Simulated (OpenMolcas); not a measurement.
**[NO2]+ (SMILES O=[N+]=O): a chain of runs**

Wanted: the energy (singlet [NO2]+, HF/ANO-RCC-MB), then the vertical excitations (singlet [NO2]+, CASSCF(4,4)/ANO-RCC-VTZP), then the vertical excitations (singlet [NO2]+, CASPT2(4,4)/ANO-RCC-VTZP), then the energy (doublet [NO2]2+, CASPT2(3,4)/ANO-RCC-VTZP) of NO2. 

The results are computed with OpenMolcas 26.06.

## 1. The system as given

[NO2]+ has 3 atoms, charge +1, and is taken as a singlet. As SMILES, `O=[N+]=O`. The coordinates come from a PBE0-D4/def2-TZVP relaxation.

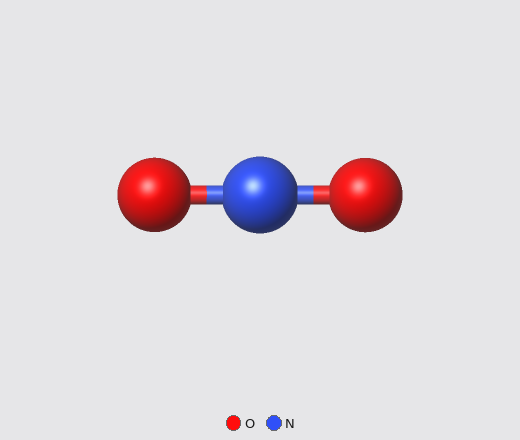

The structure, seen from a chosen angle (oxygen red, nitrogen blue).

## 2. A single-point energy at HF/ANO-RCC-MB (DKH2) (run 1)

Contents of step1.input:

```
&gateway
coord
3
angstrom
O       -0.572980       0.927020      -0.209580
N       -0.000010      -0.000010       0.000000
O        0.572990      -0.927010       0.209580
basis=ANO-RCC-MB
group=NoSym
&seward
&scf
charge=1
prorbitals=0
```

Launch:

```console
export MOLCAS_MEM=1860
pymolcas step1.input > step1.log
```

Standard output:

```text
--- Start Module: gateway ---
[...]
--- Stop Module: gateway /rc=_RC_ALL_IS_WELL_ ---
--- Start Module: seward ---
[...]
      Basis functions           15
--- Stop Module: seward /rc=_RC_ALL_IS_WELL_ ---
--- Start Module: scf ---
[...]
       Convergence after  12 Iterations
[...]
::    Total SCF energy                               -203.3305724617
[...]
      Total spin, S                                     0.0000000000
[...]
      Total electronic charge=   22.000000
      Total            charge=    1.000000
[...]
      Dipole Moment (debye):
      Origin of the operator (angstrom)=    0.0000    0.0000   -0.0000
                   X= -1.2784E-05               Y= -3.5993E-05               Z=  3.2427E-06           Total=  3.8333E-05
      Center of Charge (angstrom)
[...]
--- Stop Module: scf /rc=_RC_ALL_IS_WELL_ ---
[...]
```

Wall time 2 s (1 thread of Arm Neoverse V1, shared host); peak memory 0.37 GiB.

## 3. The vertical excitations at CASSCF(4,4)/ANO-RCC-VTZP (DKH2, RICD fitting, 3 states averaged) (run 2)

Contents of step2.input:

```
* NO2 CASSCF
&GATEWAY
Coord
3
angstrom
O       -0.572980       0.927020      -0.209580
N       -0.000010      -0.000010       0.000000
O        0.572990      -0.927010       0.209580
Basis=ANO-RCC-MB
Group=NoSym
&SEWARD
&RASSCF
FileOrb=$CurrDir/step1.ScfOrb
Spin=1
Nactel=4 0 0
Inactive=9
Ras2=4
CIRoot=3 3 1
OrbListing=Nothing
>>> COPY $Project.RunFile RUNFIL1
>>> COPY $Project.RasOrb INPORB
&GATEWAY
Coord
3
angstrom
O       -0.572980       0.927020      -0.209580
N       -0.000010      -0.000010       0.000000
O        0.572990      -0.927010       0.209580
Basis=ANO-RCC-VTZP
Group=NoSym
RICD
&SEWARD
>>> COPY $Project.RunFile RUNFIL2
&EXPBAS
&RASSCF
FileOrb=$Project.ExpOrb
Spin=1
Nactel=4 0 0
Inactive=9
Ras2=4
CIRoot=3 3 1
OrbListing=Nothing
OrbAppear=Compact
```

Launch:

```console
export MOLCAS_MEM=1860
pymolcas step2.input > step2.log
```

Standard output:

```text
--- Start Module: gateway ---
[...]
--- Stop Module: gateway /rc=_RC_ALL_IS_WELL_ ---
[...]
      Basis functions           15
[...]
      Number of active orbitals                  4
[...]
      Spin quantum number                      0.0
[...]
      Active orbitals                            4
[...]
      Number of CSFs                            20
[...]
      Number of root(s) required                 3
[...]
      Convergence after 10 iterations
[...]
      printout of CI-coefficients larger than  0.05 for root  1
      energy=    -203.434829
      conf/sym  1111     Coeff  Weight
             1  2200  -0.95513 0.91228
             6  2020   0.15530 0.02412
            10  udud  -0.13687 0.01873
            14  0202   0.15530 0.02412
            15  uudd  -0.12882 0.01660
            20  0022  -0.05892 0.00347
[...]
      Natural orbitals and occupation numbers for root  1
      sym 1:   1.908806   1.908806   0.091194   0.091194
      Natural orbitals and occupation numbers for root  2
      sym 1:   1.476025   1.476025   0.523975   0.523975
      Natural orbitals and occupation numbers for root  3
      sym 1:   1.483443   1.483443   0.516557   0.516557
      ************************************************************************************************************************
      *                                                    Final results                                                     *
[...]
::    RASSCF root number  1 Total energy:   -203.43482907
::    RASSCF root number  2 Total energy:   -203.18481946
::    RASSCF root number  3 Total energy:   -203.15750485
[...]
      Basis functions           90
[...]
--- Start Module: expbas ---
[...]
--- Stop Module: expbas /rc=_RC_ALL_IS_WELL_ ---
--- Start Module: rasscf ---
[...]
      Convergence after 10 iterations
[...]
      Natural orbitals and occupation numbers for root  1
      sym 1:   1.933579   1.933579   0.066421   0.066421
      Natural orbitals and occupation numbers for root  2
      sym 1:   1.483823   1.483823   0.516177   0.516177
      Natural orbitals and occupation numbers for root  3
      sym 1:   1.489082   1.489083   0.510917   0.510918
      ************************************************************************************************************************
      *                                                    Final results                                                     *
[...]
::    RASSCF root number  1 Total energy:   -203.99024067
::    RASSCF root number  2 Total energy:   -203.68030353
::    RASSCF root number  3 Total energy:   -203.65825875
[...]
      Total electronic charge=   22.000000
      Total            charge=    1.000000
[...]
      Dipole Moment (debye):
      Origin of the operator (angstrom)=    0.0000    0.0000   -0.0000
                   X=  7.9300E-06               Y=  3.3956E-05               Z= -3.6840E-06           Total=  3.5064E-05
      Center of Charge (angstrom)
[...]
--- Stop Module: rasscf /rc=_RC_ALL_IS_WELL_ ---
[...]
```

Wall time 11 s (1 thread of Arm Neoverse V1, shared host); peak memory 0.37 GiB.

The roots found:

```csv
excited state,energy (eV)
1,8.434
2,9.034
```

Run 3 isn't shown in full; the table further down has it.

## 4. Doublet [NO2]2+: a single-point energy at CASPT2(3,4)/ANO-RCC-VTZP (DKH2, RICD fitting, ipea shift 0.25 Eh, pt2 variant SS) (run 4)

Contents of step4.input:

```
>>> EXPORT MOLCAS_PRINT=2

&GATEWAY
 Coord
 3
 angstrom
 O       -0.572980       0.927020      -0.209580
 N       -0.000010      -0.000010       0.000000
 O        0.572990      -0.927010       0.209580
 Basis=ANO-RCC-VTZP
 Group=NoSym
 RICD

&SEWARD

&RASSCF
 FileOrb=$CurrDir/step2.RasOrb
 Spin=2
 Nactel=3 0 0
 Inactive=9
 Ras2=4
 OrbListing=Nothing
 OrbAppear=Compact

&CASPT2
 Imaginary=0.2

&RASSI
 NrOfJobIphs=1 all
 IphNames
 JOBMIX
 EJob
```

Launch:

```console
export MOLCAS_MEM=1860
pymolcas step4.input > step4.log
```

Standard output:

```text
--- Start Module: gateway ---
[...]
--- Stop Module: gateway /rc=_RC_ALL_IS_WELL_ ---
[...]
      Basis functions           90
[...]
      Number of active orbitals                  4
[...]
      Spin quantum number                      0.5
[...]
      Active orbitals                            4
[...]
      Number of CSFs                            20
[...]
      Number of root(s) required                 1
[...]
      Convergence after 10 iterations
[...]
      printout of CI-coefficients larger than  0.05 for root  1
      energy=    -203.092438
      conf/sym  1111     Coeff  Weight
             1  2u00   0.97858 0.95762
            12  u0du   0.05946 0.00354
            13  u0ud  -0.14516 0.02107
            18  0u02   0.13226 0.01749
      Natural orbitals and occupation numbers for root  1
      sym 1:   1.939857   0.975392   0.025156   0.059594
      ************************************************************************************************************************
      *                                                    Final results                                                     *
[...]
::    RASSCF root number  1 Total energy:   -203.09243809
[...]
      Total electronic charge=   21.000000
      Total            charge=    2.000000
[...]
      Dipole Moment (debye):
      Origin of the operator (angstrom)=    0.0000    0.0000   -0.0000
                   X= -2.1917E-04               Y=  3.0515E-04               Z= -7.4815E-05           Total=  3.8308E-04
      Center of Charge (angstrom)
[...]
--- Start Module: caspt2 ---
[...]
      E2 (Variational):          -0.5858315436
      Total energy:            -203.6782696330
[...]
      Reference weight:           0.86042
[...]
::    CASPT2 Root  1     Total energy:   -203.67826963
[...]
--- Stop Module: caspt2 /rc=_RC_ALL_IS_WELL_ ---
[...]
--- Start Module: rassi ---
[...]
 ###    WARNING: EJOB used when HEFF is available, possible                  ###
 ###    extra interaction between states is ignored!                         ###
 ###############################################################################
[...]
::    RASSI State    1     Total energy:    -203.67826963299342
[...]
  SPIN-FREE ENERGIES:
  (Shifted by EMIN (a.u.) =       -203.6782696330)
 SF State       Relative EMIN(au)   Rel lowest level(eV)    D:o, cm**(-1)
     1             0.0000000000        0.0000000000              0.0000
[...]
--- Stop Module: rassi /rc=_RC_ALL_IS_WELL_ ---
[...]
```

Wall time 8.7 s (1 thread of Arm Neoverse V1, shared host); peak memory 0.089 GiB.

## 5. Overview of the runs

| run | level | integral approximation | task | partner | energy (Eh) | wall time |
| --- | --- | --- | --- | --- | --- | --- |
| 1 | HF/ANO-RCC-MB (DKH2) | none | energy | base | -203.330572 | 2 s |
| 2 | CASSCF(4,4)/ANO-RCC-VTZP (DKH2, RICD fitting, 3 states averaged) | RICD | excited | base | -203.990241 | 11 s |
| 3 | CASPT2(4,4)/ANO-RCC-VTZP (DKH2, RICD fitting, ipea shift 0.25 Eh, pt2 variant MS, 3 states averaged) | RICD | excited | base | -204.586941 | 9.9 s |
| 4 | CASPT2(3,4)/ANO-RCC-VTZP (DKH2, RICD fitting, ipea shift 0.25 Eh, pt2 variant SS) | RICD | energy | cation | – | 8.7 s |

## 6. What came out

| quantity | value |
| --- | --- |
| run 3, CASPT2(4,4)/ANO-RCC-VTZP: energy of the lowest of 3 roots | -204.58694 Eh |
| run 3, CASPT2(4,4)/ANO-RCC-VTZP: lowest excitation energy within this active space | 7.22 eV |

In words: In run 1 the basis is minimal, so the values are rough. All runs together took 31 s, the longest 11 s. 1 of the 4 runs ended normally but are set aside, since settings or state are in doubt.
